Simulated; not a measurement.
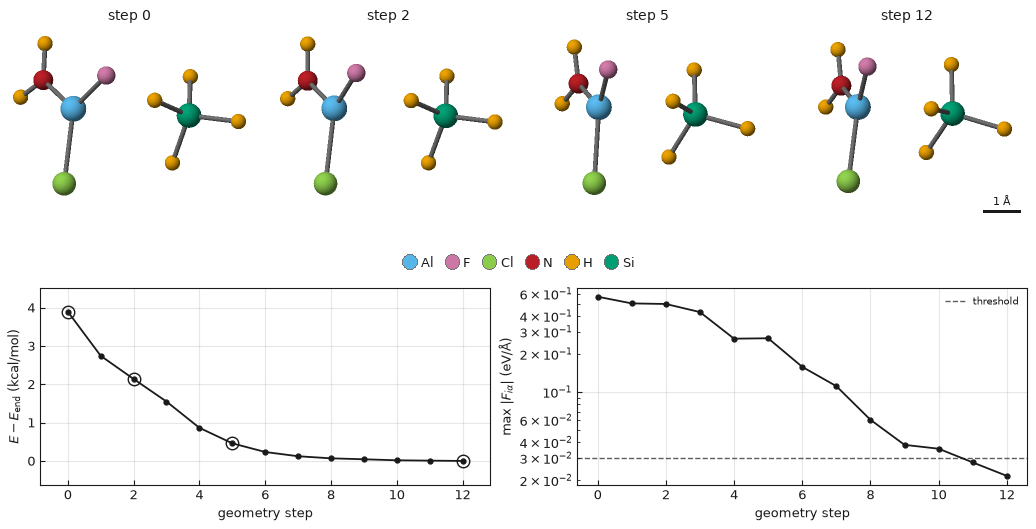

Frames of a relaxation of AlSiNH6ClF, marked on the history of the run. The picture is a ball-and-stick view, seen from a free direction.

The run was meant to prepare an end point of a later path (reaction) calculation, from a guessed geometry; whether the relaxed structure still is that end point isn't judged here.

All numbers below come from RKS PBE/def2-SVP.

The input:
```yaml
crystal:
  periodic: [false, false, false]
  atoms:
    - { symbol: Al, position_ang: [-0.028108, -0.360454, -0.113295] }
    - { symbol: F, position_ang: [-0.04831, -0.744849, 1.525889] }
    - { symbol: Cl, position_ang: [1.822687, -0.301361, -1.113502] }
    - { symbol: "N", position_ang: [-1.54407, -0.144672, -0.992672] }
    - { symbol: H, position_ang: [-2.470295, -0.211462, -0.565282] }
    - { symbol: H, position_ang: [-1.621638, 0.01965, -1.997818] }
    - { symbol: Si, position_ang: [0.100706, 2.858489, 1.293912] }
    - { symbol: H, position_ang: [0.858117, 3.357112, 2.490657] }
    - { symbol: H, position_ang: [0.788742, 3.287867, 0.029865] }
    - { symbol: H, position_ang: [-1.308064, 3.376281, 1.310208] }
    - { symbol: H, position_ang: [0.067132, 1.3782, 1.367239] }
basis:
  gaussian: { orbitals: def2-SVP }
hamiltonian:
  xc: pbe
relax:
  f_tol: 0.03
  max_steps: 50
```

Run as
```bash
dft run input.yaml --threads 4 --pin off --max-ram 5120MiB --backend cpu --events-out ev --progress --plain --runs-dir out
```

What happens along the run?

Answer. The atom that moves furthest after the best rigid fit is H6 (0.85 Å). By element the largest moves are H 0.85 Å, N 0.62 Å, F 0.57 Å, Si 0.38 Å, Cl 0.31 Å, Al 0.24 Å. Near-neighbour distances that change, for instance: Al1–Si7 3.515 → 3.093 Å, Al1–H11 2.286 → 2.032 Å, Si7–H11 1.482 → 1.529 Å, Al1–N4 1.766 → 1.783 Å. Bond angles that change, for instance: H8–Si7–H11 107.7° → 103.4°, H9–Si7–H10 109.9° → 113.9°. After 12 geometry steps the energy has fallen by 3.90 kcal/mol. The largest force component goes from 0.57 to 0.022 eV/Å. From step 0 to 2: F2 moves most (0.35 Å), energy −1.76 kcal/mol. From step 2 to 5: H9 moves most (0.53 Å), energy −1.68 kcal/mol. From step 5 to 12: H10 moves most (0.26 Å), energy −0.46 kcal/mol.

| step | E − E(0), kcal/mol | largest force component, eV/Å |
| --- | --- | --- |
| 0 | 0.00 | 0.5704 |
| 1 | -1.15 | 0.5048 |
| 2 | -1.76 | 0.4995 |
| 3 | -2.35 | 0.4308 |
| 4 | -3.03 | 0.2651 |
| 5 | -3.44 | 0.2671 |
| 6 | -3.66 | 0.1585 |
| 7 | -3.77 | 0.1115 |
| 8 | -3.83 | 0.0604 |
| 9 | -3.85 | 0.0382 |
| 10 | -3.88 | 0.0356 |
| 11 | -3.89 | 0.0277 |
| 12 | -3.90 | 0.0217 |

The PBE/def2-SVP relaxation behind this (11 atoms in its input) took 17 s on 4 threads of AMD EPYC 7R43 (Zen 3), with a peak memory of 0.2 GiB. The host was shared with other jobs. The program was a development build.
